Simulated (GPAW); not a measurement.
# HfC: crystal density minus free atoms

HfC (space group Fm3̄m, No. 225), a = 4.661 Å. The map shows the electron density less that of free, spherical, neutral atoms set at the same places, in a plane through a Hf atom and its nearest C neighbour. It comes from a density by PBE in GPAW (a 550 eV cutoff and 9 × 9 × 9 k-points). The geometry is the one relaxed with PBE. Orange marks more electrons than in the free atoms, purple fewer; grey discs hide the 0.65 Å about each nucleus in or near the plane.

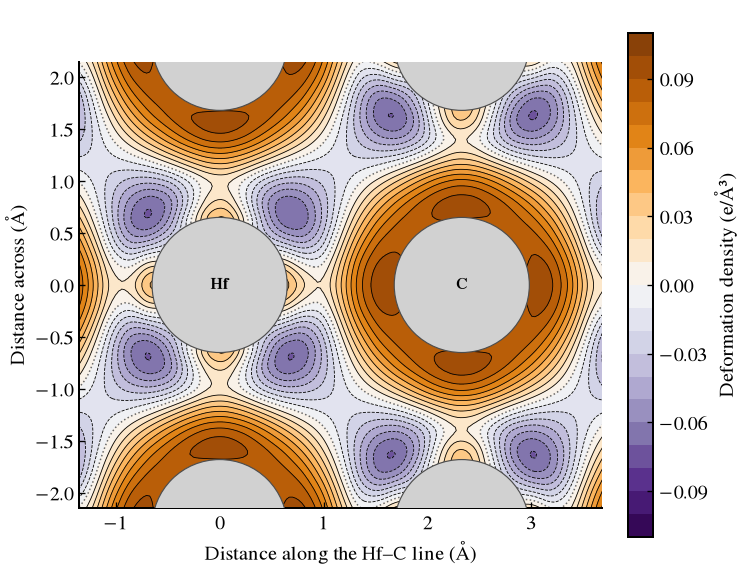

Hf and C are 2.33 Å apart. Along the line between them the deformation density peaks 0.78 Å from C, at 0.102 e/Å³; halfway it is 0.041 e/Å³. Summed over the region nearest to each atom, the charges are C −0.48 e and Hf +0.48 e (positive: electrons lost). In the whole cell, more than half an ångström from the nuclei, the deformation density runs from −0.106 to 0.102 e/Å³.

Unless a measurement is named, the values are calculated.

Run time: 6.8 s on 4 MPI ranks of Arm Neoverse V1, shared host (GPAW, SCF and density, PBE, HfC, 2 atoms, k-mesh 9×9×9, cutoff 550 eV).
